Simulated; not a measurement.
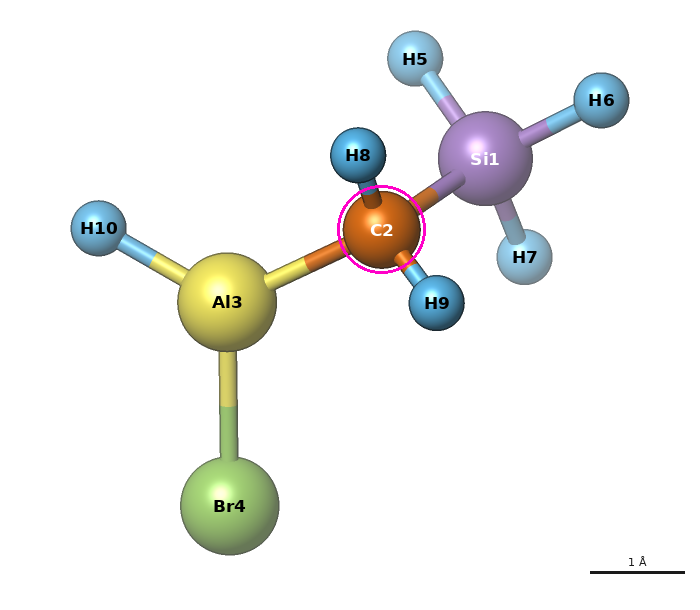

Orthographic view. Depth is shown by fading: the farther an atom, the more it takes the colour of the background. The computed structure is the end point of a PBE-D4/def2-SVP optimisation. No frequency run is at hand to confirm it as a minimum.

Name the neighbours of the circled atom.

The circled atom is C2; it is bonded to Si1, Al3, H8, H9.

Of Si1 and C2, which is nearer the viewer?

C2; the bond to Si1 points away from the viewer, so it looks shorter than its 1.89 Å.

Which two atoms are farthest apart in space?

Br4 and H6, 5.92 Å.

The calculation behind this (10 atoms in its input) needed 21 s (wall time) on 4 threads of Arm Neoverse V1. The host was shared with other jobs. The program was a development build.
